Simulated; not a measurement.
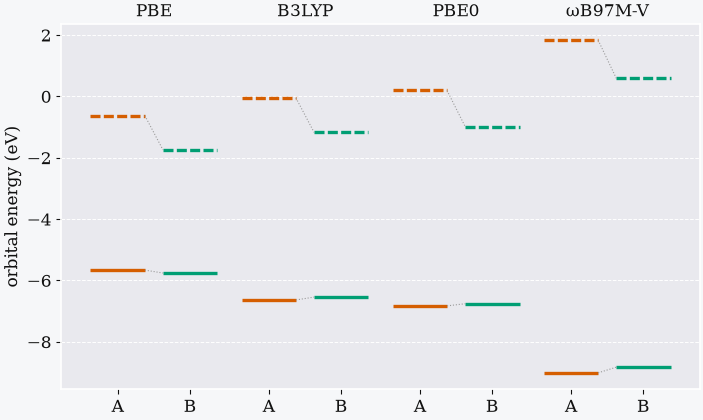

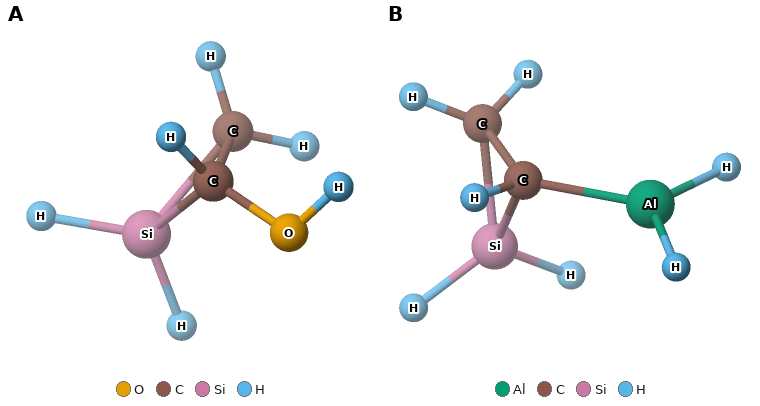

One change: A, C₂H₆OSi (SMILES O[C@H]1C[SiH2]1), becomes B, C₂H₇AlSi (SMILES [AlH2][C@H]1C[SiH2]1). OH on C is replaced by AlH₂. HOMO (solid) and LUMO (dashed) computed in def2-TZVPP at PBE0-D4/def2-TZVP geometries, both minima by their frequencies, gas phase. Empty levels above zero depend strongly on the basis.

What does the change do to HOMO and LUMO?

PBE: the HOMO falls by 0.10 eV, the LUMO falls by 1.12 eV, and the separation goes from 5.04 to 4.01 eV. B3LYP: the HOMO rises by 0.09 eV, the LUMO falls by 1.12 eV, and the separation goes from 6.59 to 5.37 eV. PBE0: the HOMO rises by 0.07 eV, the LUMO falls by 1.18 eV, and the separation goes from 7.02 to 5.77 eV. ωB97M-V: the HOMO rises by 0.18 eV, the LUMO falls by 1.24 eV, and the separation goes from 10.85 to 9.42 eV.

Do the functionals agree on the effect?

Not on every direction; the HOMO shift lies between −0.10 and 0.18 eV and the LUMO shift between −1.24 and −1.12 eV, while the separations themselves differ by up to 5.8 eV between functionals.
